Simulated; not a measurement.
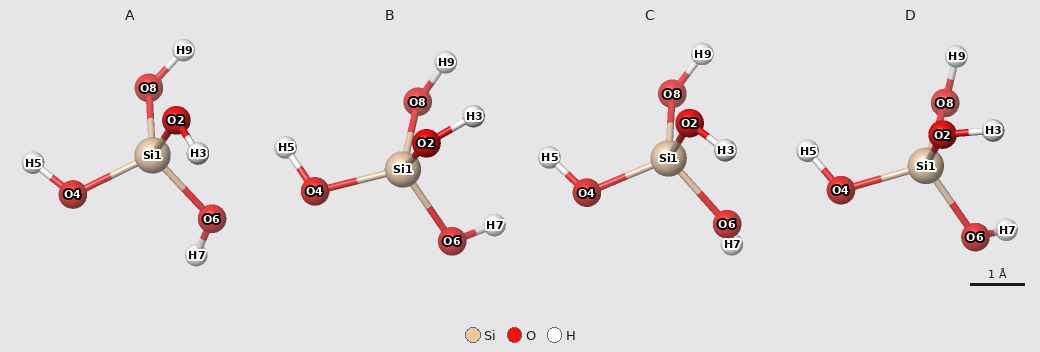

4 geometries from one relaxation of SiH4O4, in shuffled order. Style: ball-and-stick. Shown at a tilt.

The run prepares the start of a later molecular dynamics calculation, from a guessed geometry.

Theory: RKS PBE0-D4/def2-SVP. Settings: no spin polarisation; force threshold 0.02 eV/Å; at most 40 steps.

Put them in the order of the run, from the start to the converged end.

B, D, C, A. They are steps 0, 3, 6, 11, at +14.3 kcal/mol, +3.88 kcal/mol, +1.17 kcal/mol relative to the last. The atom that moves furthest after the best rigid fit is H3 (0.91 Å). By element the largest moves are H 0.91 Å, O 0.56 Å, Si 0.32 Å. Some distances before and after: O2–H3 1.010 → 0.962 Å, Si1–O2 1.680 → 1.648 Å. Among the angles between lasting bonds that change: O2–Si1–O4 109.4° → 116.2°, Si1–O6–H7 109.5° → 115.2°, Si1–O4–H5 109.5° → 115.1°. Among other motions, groups turn about Si1–O2 by about 115°, Si1–O6 by about 105°, Si1–O8 by about 25°. After 10 accepted moves (11 points after the start) the energy has fallen by 14.3 kcal/mol. The largest force component goes from 2.1 to 0.0028 eV/Å. The line search rejected the trial step at point 9 of the run, counted from 0. The forces were under the threshold at step 8 (counted from 0), but the run went on from there. Cost: 21 s on 2 threads of Arm Neoverse V2, with other jobs on the host, peak memory 0.19 GiB.
